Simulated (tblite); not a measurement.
Geometry relaxation of C$_{6}$H$_{12}$O

System: C$_{6}$H$_{12}$O (hexanal).
Method: GFN2-xTB geometry optimisation, gas phase (tblite 0.8.0).

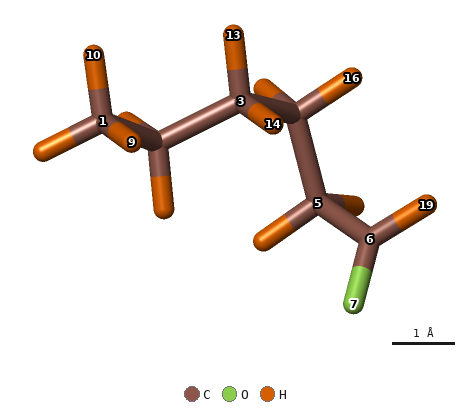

**Figure 1.** The structure as given in the input (stick view, seen at a tilt; atoms are numbered from 1 in the order of the input). Bond lengths as drawn: C–C 1.51 to 1.54 Å, C–H 1.08 to 1.11 Å and C–O 1.23 Å.

Input
```
{"job": {"xc": "GFN2-xTB", "basis": "xTB", "kind": "relax"}, "charge": 0, "multiplicity": 1}
C      2.401400     0.556500     1.037900
C      1.367400    -0.015100     0.060800
C      0.075400    -0.375900     0.786400
C     -0.954100    -1.066900    -0.130200
C     -1.448400    -0.241600    -1.292200
C     -2.214800     0.972300    -0.838300
O     -1.949300     2.116700    -1.209400
H      3.324200     0.813500     0.514100
H      2.018200     1.469000     1.510000
H      2.632400    -0.159800     1.832800
H      1.790100    -0.916200    -0.404000
H      1.184700     0.710500    -0.720000
H      0.282600    -1.039100     1.635000
H     -0.372200     0.532700     1.211800
H     -0.514800    -1.992800    -0.504700
H     -1.814100    -1.368400     0.507800
H     -2.133600    -0.835200    -1.904300
H     -0.625100     0.067700    -1.948000
H     -3.059800     0.781200    -0.152900
```

The first line tells a small driver script what to run in tblite; the rest is the geometry in Å.

Run on 1 CPU thread, shared host.

Run as:
```bash
OMP_NUM_THREADS=1 python <driver script> task.json out
```

Output
```
step      E/eV     max force
  0    -626.13926    2.444
  1    -626.15577    3.232
  2    -626.21096    0.340
  3    -626.21395    0.174
  4    -626.21738    0.211
  5    -626.21888    0.168
  6    -626.21996    0.084
  7    -626.22061    0.071
  8    -626.22120    0.092
  9    -626.22160    0.074
 10    -626.22199    0.053
 11    -626.22243    0.073
 12    -626.22296    0.083
 13    -626.22351    0.073
 14    -626.22403    0.060
 15    -626.22452    0.063
 16    -626.22500    0.070
 17    -626.22544    0.072
 18    -626.22584    0.048
 19    -626.22626    0.067
 20    -626.22668    0.088
 21    -626.22702    0.066
 22    -626.22722    0.027
 23    -626.22722    0.026
 24    -626.22729    0.026
 25    -626.22745    0.027
 26    -626.22749    0.018
 27    -626.22756    0.035
 28    -626.22763    0.031
 29    -626.22769    0.019
 30    -626.22776    0.020
 31    -626.22784    0.028
 32    -626.22792    0.024
 33    -626.22801    0.024
 34    -626.22811    0.023
 35    -626.22824    0.029
 36    -626.22836    0.030
 37    -626.22846    0.025
 38    -626.22855    0.021
 39    -626.22864    0.020
 40    -626.22872    0.019
 41    -626.22879    0.020
 42    -626.22884    0.018
 43    -626.22889    0.020
 44    -626.22894    0.025
 45    -626.22900    0.016
 46    -626.22904    0.016
 47    -626.22907    0.014
 48    -626.22910    0.020
 49    -626.22915    0.021
 50    -626.22920    0.020
 51    -626.22926    0.017
 52    -626.22931    0.017
 53    -626.22935    0.015
 54    -626.22939    0.013
 55    -626.22943    0.013
 56    -626.22946    0.015
 57    -626.22948    0.011
 58    -626.22949    0.006
 59    -626.22950    0.006
 60    -626.22951    0.007
 61    -626.22952    0.010
 62    -626.22953    0.008
 63    -626.22953    0.005
 64    -626.22954    0.005
 65    -626.22954    0.005
 66    -626.22955    0.008
 67    -626.22955    0.006
 68    -626.22956    0.005
 69    -626.22956    0.004
 70    -626.22957    0.005
 71    -626.22957    0.005
 72    -626.22958    0.007
 73    -626.22958    0.007
 74    -626.22959    0.009
 75    -626.22961    0.009
 76    -626.22962    0.008
 77    -626.22963    0.007
 78    -626.22963    0.006
 79    -626.22964    0.006
 80    -626.22964    0.007
 81    -626.22965    0.004
```

Trajectory as extended XYZ (Å, eV, eV/Å), 12 frames, from step=0 to step=81
```
19
Properties=species:S:1:pos:R:3:forces:R:3 step=0 energy=-626.13926
C     2.4014    0.5565    1.0379   -0.0800   0.1610   0.0600
C     1.3674   -0.0151    0.0608    0.4490  -0.3340   0.4730
C     0.0754   -0.3759    0.7864   -0.4130   0.1770  -0.1550
C    -0.9541   -1.0669   -0.1302   -0.1140  -0.6090   1.0580
C    -1.4484   -0.2416   -1.2922   -0.1650   0.5350  -0.3780
C    -2.2148    0.9723   -0.8383    0.8220   2.0860  -0.9720
O    -1.9493    2.1167   -1.2094   -0.6480  -2.1620   0.8160
H     3.3242    0.8135    0.5141   -0.1140  -0.0830   0.0830
H     2.0182    1.4690    1.5100    0.0620  -0.2210  -0.1270
H     2.6324   -0.1598    1.8328   -0.0380   0.1110  -0.2150
H     1.7901   -0.9162   -0.4040   -0.1070   0.1120   0.0440
H     1.1847    0.7105   -0.7200   -0.1210   0.1860  -0.1360
H     0.2826   -1.0391    1.6350    0.0860   0.0130  -0.2140
H    -0.3722    0.5327    1.2118    0.0660  -0.0690  -0.1550
H    -0.5148   -1.9928   -0.5047    0.0620  -0.0160  -0.0830
H    -1.8141   -1.3684    0.5078    0.3100   0.1850  -0.3450
H    -2.1336   -0.8352   -1.9043   -0.0640  -0.0740   0.0730
H    -0.6251    0.0677   -1.9480   -0.1120   0.0260   0.1950
H    -3.0598    0.7812   -0.1529    0.1180  -0.0240  -0.0210
19
Properties=species:S:1:pos:R:3:forces:R:3 step=7 energy=-626.22061
C     2.3975    0.5589    1.0392    0.0050  -0.0080   0.0120
C     1.3717   -0.0198    0.0721   -0.0070   0.0180  -0.0240
C     0.0649   -0.3709    0.7803   -0.0090  -0.0110   0.0100
C    -0.9566   -1.0795   -0.1132    0.0000   0.0150  -0.0110
C    -1.4489   -0.2344   -1.2938    0.0180   0.0240  -0.0010
C    -2.1978    0.9866   -0.8527    0.0120   0.0550   0.0270
O    -1.9644    2.1112   -1.1968    0.0040  -0.0520  -0.0040
H     3.3191    0.8068    0.5175   -0.0150   0.0000  -0.0110
H     2.0146    1.4642    1.5050   -0.0080  -0.0050  -0.0020
H     2.6331   -0.1572    1.8236   -0.0090  -0.0080   0.0160
H     1.7832   -0.9160   -0.3975   -0.0060  -0.0250  -0.0060
H     1.1785    0.7123   -0.7115   -0.0040   0.0290  -0.0320
H     0.2932   -1.0364    1.6170   -0.0100   0.0180   0.0250
H    -0.3750    0.5401    1.1929   -0.0200   0.0030  -0.0290
H    -0.5089   -1.9945   -0.5083   -0.0120   0.0070   0.0100
H    -1.8168   -1.3638    0.4986    0.0040  -0.0120  -0.0130
H    -2.1412   -0.8385   -1.8885    0.0030   0.0160   0.0120
H    -0.6214    0.0701   -1.9322    0.0580  -0.0260  -0.0320
H    -3.0345    0.7701   -0.1591   -0.0030  -0.0390   0.0530
19
Properties=species:S:1:pos:R:3:forces:R:3 step=14 energy=-626.22403
C     2.3915    0.5550    1.0374    0.0050   0.0120   0.0070
C     1.3667   -0.0178    0.0673   -0.0120  -0.0140  -0.0020
C     0.0605   -0.3656    0.7777   -0.0290   0.0010   0.0050
C    -0.9540   -1.0812   -0.1144   -0.0150  -0.0250  -0.0150
C    -1.4341   -0.2311   -1.2928   -0.0270  -0.0100  -0.0300
C    -2.1840    0.9847   -0.8414    0.0140   0.0110   0.0160
O    -1.9725    2.1105   -1.1919    0.0130   0.0280  -0.0130
H     3.3111    0.8041    0.5149    0.0300   0.0030  -0.0040
H     2.0080    1.4586    1.5038   -0.0150   0.0320   0.0080
H     2.6245   -0.1596    1.8235    0.0020  -0.0300   0.0000
H     1.7723   -0.9176   -0.4007    0.0080  -0.0110  -0.0110
H     1.1790    0.7165   -0.7168   -0.0090   0.0020  -0.0030
H     0.2872   -1.0173    1.6250   -0.0010   0.0060   0.0200
H    -0.3890    0.5478    1.1725   -0.0020   0.0290   0.0050
H    -0.5092   -1.9967   -0.5081    0.0330  -0.0260   0.0050
H    -1.8195   -1.3663    0.4888    0.0040   0.0010   0.0180
H    -2.1385   -0.8240   -1.8819   -0.0110  -0.0330  -0.0490
H    -0.6028    0.0555   -1.9366   -0.0100   0.0310   0.0120
H    -3.0070    0.7538   -0.1336    0.0230  -0.0070   0.0330
19
Properties=species:S:1:pos:R:3:forces:R:3 step=22 energy=-626.22722
C     2.3849    0.5528    1.0358    0.0020   0.0030   0.0000
C     1.3594   -0.0166    0.0641   -0.0090  -0.0080   0.0010
C     0.0495   -0.3564    0.7728   -0.0160   0.0090  -0.0010
C    -0.9543   -1.0880   -0.1202    0.0020  -0.0130   0.0010
C    -1.4311   -0.2369   -1.3011    0.0060  -0.0070   0.0090
C    -2.1677    0.9800   -0.8280    0.0090  -0.0190   0.0170
O    -1.9720    2.1056   -1.1881   -0.0040   0.0030  -0.0140
H     3.3077    0.8013    0.5182    0.0130   0.0010  -0.0170
H     2.0010    1.4568    1.5024   -0.0020   0.0070   0.0170
H     2.6144   -0.1679    1.8175   -0.0020  -0.0020   0.0160
H     1.7616   -0.9186   -0.4035    0.0050  -0.0010   0.0010
H     1.1732    0.7174   -0.7210    0.0090   0.0000  -0.0020
H     0.2705   -0.9884    1.6369   -0.0020  -0.0130  -0.0150
H    -0.4044    0.5638    1.1472   -0.0060   0.0210  -0.0010
H    -0.4973   -2.0035   -0.5006    0.0070  -0.0020  -0.0250
H    -1.8198   -1.3756    0.4824   -0.0020   0.0040  -0.0090
H    -2.1342   -0.8200   -1.9038    0.0110  -0.0080   0.0160
H    -0.5966    0.0581   -1.9373   -0.0160  -0.0010  -0.0030
H    -2.9547    0.7457   -0.0812   -0.0020   0.0240   0.0080
19
Properties=species:S:1:pos:R:3:forces:R:3 step=29 energy=-626.22769
C     2.3853    0.5532    1.0368   -0.0050  -0.0010   0.0000
C     1.3596   -0.0161    0.0652   -0.0120  -0.0110  -0.0060
C     0.0485   -0.3553    0.7722   -0.0070  -0.0060  -0.0030
C    -0.9532   -1.0893   -0.1211   -0.0020   0.0000  -0.0020
C    -1.4317   -0.2374   -1.2991   -0.0060  -0.0040  -0.0090
C    -2.1674    0.9797   -0.8258    0.0010   0.0100  -0.0130
O    -1.9723    2.1036   -1.1925   -0.0040   0.0010  -0.0050
H     3.3070    0.8004    0.5165    0.0150   0.0040  -0.0010
H     2.0025    1.4566    1.5053   -0.0040   0.0170   0.0040
H     2.6142   -0.1665    1.8195    0.0070  -0.0140   0.0110
H     1.7618   -0.9185   -0.4017    0.0050  -0.0030   0.0040
H     1.1757    0.7170   -0.7211    0.0020   0.0060  -0.0010
H     0.2689   -0.9903    1.6338    0.0020   0.0040   0.0110
H    -0.4058    0.5658    1.1456   -0.0010  -0.0080  -0.0010
H    -0.4952   -2.0029   -0.5061    0.0030   0.0080   0.0030
H    -1.8201   -1.3773    0.4797    0.0160  -0.0090  -0.0030
H    -2.1337   -0.8236   -1.8993   -0.0120   0.0000   0.0000
H    -0.5999    0.0583   -1.9386   -0.0100   0.0020   0.0030
H    -2.9541    0.7519   -0.0768    0.0100   0.0030   0.0090
19
Properties=species:S:1:pos:R:3:forces:R:3 step=36 energy=-626.22836
C     2.3864    0.5540    1.0414   -0.0060  -0.0060  -0.0100
C     1.3609   -0.0168    0.0687    0.0000  -0.0010   0.0010
C     0.0467   -0.3560    0.7711    0.0110   0.0080  -0.0060
C    -0.9511   -1.0914   -0.1260    0.0080   0.0010   0.0090
C    -1.4407   -0.2390   -1.2999    0.0140   0.0020   0.0030
C    -2.1678    0.9838   -0.8273    0.0060   0.0210   0.0010
O    -1.9771    2.1035   -1.2100   -0.0060  -0.0290  -0.0050
H     3.3084    0.7996    0.5198    0.0020   0.0010   0.0060
H     2.0057    1.4598    1.5084   -0.0030  -0.0130   0.0000
H     2.6163   -0.1667    1.8237   -0.0050   0.0080   0.0050
H     1.7660   -0.9203   -0.3949   -0.0090   0.0150   0.0060
H     1.1804    0.7160   -0.7192   -0.0040  -0.0090   0.0010
H     0.2657   -0.9889    1.6352   -0.0080   0.0010  -0.0060
H    -0.4110    0.5643    1.1424    0.0080  -0.0020  -0.0040
H    -0.4847   -1.9982   -0.5172   -0.0030   0.0050  -0.0020
H    -1.8124   -1.3926    0.4758    0.0020   0.0000  -0.0060
H    -2.1471   -0.8280   -1.8932    0.0000   0.0260   0.0060
H    -0.6142    0.0584   -1.9450    0.0020  -0.0200  -0.0170
H    -2.9402    0.7676   -0.0612   -0.0090  -0.0080   0.0170
19
Properties=species:S:1:pos:R:3:forces:R:3 step=44 energy=-626.22894
C     2.3862    0.5540    1.0452   -0.0090  -0.0030  -0.0090
C     1.3625   -0.0171    0.0706    0.0010  -0.0050   0.0040
C     0.0467   -0.3558    0.7699    0.0070   0.0080  -0.0060
C    -0.9469   -1.0928   -0.1305    0.0020  -0.0050   0.0110
C    -1.4442   -0.2387   -1.2992    0.0050  -0.0050  -0.0020
C    -2.1647    0.9871   -0.8251    0.0080   0.0220  -0.0080
O    -1.9880    2.1015   -1.2291   -0.0070  -0.0080   0.0060
H     3.3102    0.7991    0.5264   -0.0050   0.0010   0.0040
H     2.0040    1.4598    1.5110   -0.0010  -0.0070  -0.0030
H     2.6142   -0.1652    1.8295   -0.0100   0.0050  -0.0040
H     1.7677   -0.9218   -0.3903   -0.0010   0.0130   0.0000
H     1.1817    0.7135   -0.7196    0.0080  -0.0110   0.0100
H     0.2613   -0.9875    1.6360    0.0010   0.0030  -0.0110
H    -0.4118    0.5653    1.1379    0.0000  -0.0010  -0.0010
H    -0.4742   -1.9938   -0.5270   -0.0010  -0.0030  -0.0030
H    -1.8044   -1.4047    0.4707   -0.0110   0.0040   0.0010
H    -2.1633   -0.8201   -1.8844    0.0030  -0.0090   0.0010
H    -0.6241    0.0488   -1.9572    0.0000   0.0050   0.0010
H    -2.9227    0.7776   -0.0422    0.0100  -0.0040   0.0100
19
Properties=species:S:1:pos:R:3:forces:R:3 step=51 energy=-626.22926
C     2.3828    0.5536    1.0469   -0.0010   0.0050   0.0050
C     1.3630   -0.0185    0.0699    0.0130   0.0070  -0.0080
C     0.0464   -0.3556    0.7669    0.0130   0.0050   0.0040
C    -0.9461   -1.0932   -0.1327    0.0050  -0.0030   0.0030
C    -1.4445   -0.2382   -1.2999   -0.0010  -0.0060  -0.0040
C    -2.1602    0.9896   -0.8233    0.0020  -0.0020   0.0040
O    -1.9976    2.1017   -1.2389   -0.0020  -0.0120   0.0030
H     3.3087    0.7998    0.5322   -0.0050  -0.0070   0.0060
H     1.9979    1.4592    1.5103   -0.0030   0.0040   0.0020
H     2.6061   -0.1649    1.8330    0.0040   0.0020  -0.0010
H     1.7705   -0.9219   -0.3901   -0.0020  -0.0100   0.0000
H     1.1856    0.7114   -0.7206   -0.0070   0.0070  -0.0120
H     0.2614   -0.9857    1.6335   -0.0030  -0.0070   0.0060
H    -0.4115    0.5661    1.1335   -0.0040   0.0040   0.0020
H    -0.4716   -1.9926   -0.5303   -0.0050  -0.0100  -0.0040
H    -1.8037   -1.4070    0.4677   -0.0040   0.0050   0.0030
H    -2.1685   -0.8200   -1.8782   -0.0030   0.0010  -0.0170
H    -0.6278    0.0450   -1.9637    0.0020   0.0050   0.0020
H    -2.9007    0.7804   -0.0236    0.0020   0.0120   0.0070
19
Properties=species:S:1:pos:R:3:forces:R:3 step=58 energy=-626.22949
C     2.3796    0.5547    1.0485    0.0040   0.0010   0.0030
C     1.3642   -0.0185    0.0678    0.0030   0.0000   0.0000
C     0.0474   -0.3557    0.7641   -0.0020  -0.0030   0.0000
C    -0.9454   -1.0946   -0.1347   -0.0050  -0.0010  -0.0040
C    -1.4454   -0.2398   -1.3012   -0.0020   0.0050   0.0010
C    -2.1568    0.9891   -0.8200   -0.0010  -0.0010   0.0020
O    -2.0044    2.0984   -1.2464    0.0000   0.0030  -0.0050
H     3.3084    0.7997    0.5388   -0.0010   0.0040  -0.0030
H     1.9918    1.4601    1.5099    0.0030   0.0030  -0.0010
H     2.6001   -0.1635    1.8356   -0.0010   0.0010   0.0030
H     1.7724   -0.9228   -0.3899    0.0030  -0.0040  -0.0020
H     1.1875    0.7102   -0.7245   -0.0020   0.0010  -0.0010
H     0.2615   -0.9850    1.6317    0.0010  -0.0050  -0.0010
H    -0.4111    0.5661    1.1302   -0.0030   0.0010  -0.0030
H    -0.4730   -1.9954   -0.5320   -0.0010  -0.0030   0.0020
H    -1.8032   -1.4057    0.4668   -0.0020  -0.0040   0.0030
H    -2.1709   -0.8190   -1.8810    0.0010   0.0040   0.0010
H    -0.6305    0.0448   -1.9668    0.0030   0.0010   0.0040
H    -2.8819    0.7860   -0.0046    0.0020  -0.0020  -0.0010
19
Properties=species:S:1:pos:R:3:forces:R:3 step=66 energy=-626.22955
C     2.3792    0.5555    1.0486    0.0020   0.0020   0.0020
C     1.3646   -0.0193    0.0675    0.0010   0.0010   0.0020
C     0.0474   -0.3572    0.7632   -0.0030  -0.0030   0.0010
C    -0.9464   -1.0959   -0.1348   -0.0030   0.0000  -0.0070
C    -1.4451   -0.2394   -1.3004   -0.0020   0.0050  -0.0010
C    -2.1560    0.9897   -0.8193   -0.0020  -0.0010   0.0020
O    -2.0068    2.0981   -1.2494    0.0000   0.0020  -0.0020
H     3.3080    0.8010    0.5392    0.0000  -0.0020  -0.0020
H     1.9917    1.4616    1.5090   -0.0040   0.0010  -0.0030
H     2.5991   -0.1615    1.8370    0.0010   0.0010  -0.0010
H     1.7742   -0.9233   -0.3896    0.0010  -0.0020   0.0000
H     1.1876    0.7093   -0.7249   -0.0010  -0.0010  -0.0010
H     0.2613   -0.9870    1.6304    0.0020   0.0000   0.0040
H    -0.4116    0.5647    1.1282    0.0010   0.0000   0.0050
H    -0.4753   -1.9973   -0.5319    0.0020  -0.0030  -0.0020
H    -1.8040   -1.4065    0.4674    0.0000   0.0020   0.0010
H    -2.1709   -0.8163   -1.8823    0.0030   0.0000   0.0020
H    -0.6290    0.0454   -1.9646    0.0020  -0.0010   0.0000
H    -2.8778    0.7875   -0.0008    0.0010   0.0010  -0.0010
19
Properties=species:S:1:pos:R:3:forces:R:3 step=73 energy=-626.22958
C     2.3787    0.5567    1.0482   -0.0020   0.0000  -0.0020
C     1.3648   -0.0206    0.0680   -0.0030  -0.0020   0.0000
C     0.0478   -0.3596    0.7637   -0.0020  -0.0020   0.0020
C    -0.9470   -1.0967   -0.1350   -0.0010   0.0040   0.0000
C    -1.4441   -0.2381   -1.2997    0.0000   0.0000   0.0000
C    -2.1559    0.9909   -0.8191    0.0020  -0.0050   0.0000
O    -2.0092    2.0987   -1.2518   -0.0020  -0.0020   0.0020
H     3.3071    0.8014    0.5375    0.0000   0.0020   0.0030
H     1.9898    1.4634    1.5062    0.0020   0.0000  -0.0010
H     2.5993   -0.1587    1.8379    0.0000   0.0030  -0.0010
H     1.7757   -0.9243   -0.3886   -0.0010  -0.0030   0.0010
H     1.1869    0.7072   -0.7250   -0.0010  -0.0020  -0.0010
H     0.2620   -0.9894    1.6309    0.0010  -0.0050  -0.0010
H    -0.4112    0.5619    1.1303    0.0020   0.0000   0.0000
H    -0.4776   -1.9988   -0.5332    0.0000   0.0060   0.0040
H    -1.8052   -1.4059    0.4671    0.0030  -0.0010  -0.0010
H    -2.1691   -0.8141   -1.8833    0.0010   0.0010   0.0010
H    -0.6266    0.0462   -1.9625   -0.0030   0.0030  -0.0010
H    -2.8761    0.7888    0.0010    0.0040   0.0030  -0.0050
19
Properties=species:S:1:pos:R:3:forces:R:3 step=81 energy=-626.22965
C     2.3771    0.5593    1.0473    0.0000   0.0000   0.0000
C     1.3646   -0.0240    0.0691   -0.0010   0.0000   0.0000
C     0.0482   -0.3638    0.7655    0.0000   0.0000  -0.0010
C    -0.9473   -1.0967   -0.1356    0.0020   0.0010   0.0010
C    -1.4429   -0.2357   -1.2992    0.0000  -0.0020   0.0010
C    -2.1547    0.9932   -0.8190    0.0000  -0.0020   0.0000
O    -2.0152    2.0990   -1.2592    0.0000   0.0040   0.0010
H     3.3054    0.8034    0.5365    0.0000   0.0010  -0.0010
H     1.9863    1.4673    1.5011    0.0010   0.0000  -0.0010
H     2.5986   -0.1519    1.8404   -0.0010   0.0000   0.0000
H     1.7769   -0.9285   -0.3847    0.0020   0.0000   0.0020
H     1.1850    0.7007   -0.7262    0.0010  -0.0010  -0.0010
H     0.2629   -0.9975    1.6299   -0.0020   0.0010  -0.0020
H    -0.4091    0.5571    1.1354    0.0000  -0.0010   0.0020
H    -0.4781   -1.9981   -0.5356   -0.0010   0.0010   0.0010
H    -1.8060   -1.4068    0.4653    0.0020   0.0010  -0.0030
H    -2.1679   -0.8107   -1.8838   -0.0010   0.0000  -0.0010
H    -0.6258    0.0494   -1.9621   -0.0010  -0.0010   0.0010
H    -2.8680    0.7936    0.0074    0.0000   0.0000   0.0000
```

Results in brief

- outcome: converged
- total energy: −626.2296 eV
- peak memory: 0.19 GiB

The GFN2-xTB geometry optimisation behind this (19 atoms in its input) took 0.44 s (wall time) on one thread of Arm Neoverse V1. The machine was shared with other jobs.
